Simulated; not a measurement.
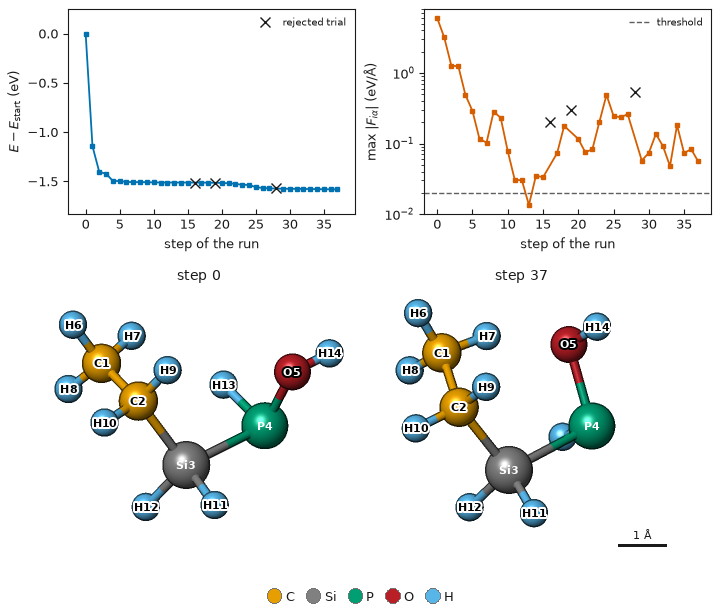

First and last geometry of a relaxation of C$_{2}$H$_{9}$OPSi, with the history of the run. A ball-and-stick model, seen at a tilt.

The run prepares the start of a later molecular dynamics calculation, from a guessed geometry.

Method: RKS BLYP-D4/STO-3G. (no spin polarisation; force threshold 0.02 eV/Å; at most 40 steps)

Did the run converge, and what did it change?

Answer. The relaxation stopped without meeting its thresholds, so the last structure isn't shown to be converged. The atom that moves furthest after the best rigid fit is O5 (1.40 Å). By element the largest moves are O 1.40 Å, H 1.32 Å, C 0.45 Å, P 0.15 Å, Si 0.12 Å. Among the contacts that change: P4–O5 1.577 → 1.794 Å, C1–C2 1.460 → 1.572 Å, P4–H13 1.532 → 1.430 Å, O5–H14 0.951 → 1.045 Å. Bond angles that change, for instance: P4–O5–H14 112.5° → 100.8°, H6–C1–H7 102.6° → 110.1°, O5–P4–H13 98.3° → 91.6°. Among other motions, groups turn about P4–O5 by about 75°, Si3–P4 by about 55°. After 34 accepted moves (37 points after the start) the energy has fallen by 1.581 eV. Largest force component: 6 eV/Å at the start, 0.056 eV/Å at the end. The line search rejected the trial steps at points 16, 19, 28 of the run, counted from 0. The forces were under the threshold at step 13 (counted from 0), but the run went on from there.

```
step  E − E(0), eV  largest force component, eV/Å      note
   0        0.0000                         5.9841          
   1       -1.1418                         3.1803          
   2       -1.4038                         1.2704          
   3       -1.4208                         1.2390          
   4       -1.4946                         0.4888          
   5       -1.4960                         0.2887          
   6       -1.5044                         0.1155          
   7       -1.5067                         0.1031          
   8       -1.5068                         0.2831          
   9       -1.5071                         0.2311          
  10       -1.5098                         0.0780          
  11       -1.5105                         0.0304          
  13       -1.5108                         0.0135          
  14       -1.5109                         0.0351          
  16       -1.5107                         0.2015  rejected
  17       -1.5116                         0.0731          
  19       -1.5120                         0.3018  rejected
  20       -1.5151                         0.1160          
  21       -1.5183                         0.0749          
  23       -1.5337                         0.2037          
  24       -1.5350                         0.4886          
  26       -1.5660                         0.2347          
  27       -1.5698                         0.2607          
  28       -1.5694                         0.5319  rejected
  30       -1.5744                         0.0735          
  31       -1.5748                         0.1364          
  33       -1.5771                         0.0479          
  34       -1.5779                         0.1820          
  36       -1.5793                         0.0832          
  37       -1.5805                         0.0557
```

Limits of the set-up: STO-3G is a minimal basis, so the numbers are rough.

Cost: the BLYP-D4/STO-3G relaxation behind this (14 atoms in its input) lasted 2 min of wall time on one thread of Intel Xeon Platinum 8488C (Sapphire Rapids), with a peak memory of 0.17 GiB. Launch command: `dft run input.yaml --threads 1 --pin off --max-ram 2048MiB --backend cpu --events-out ev --progress --plain --runs-dir out`. The host was shared, and the program was a development build.
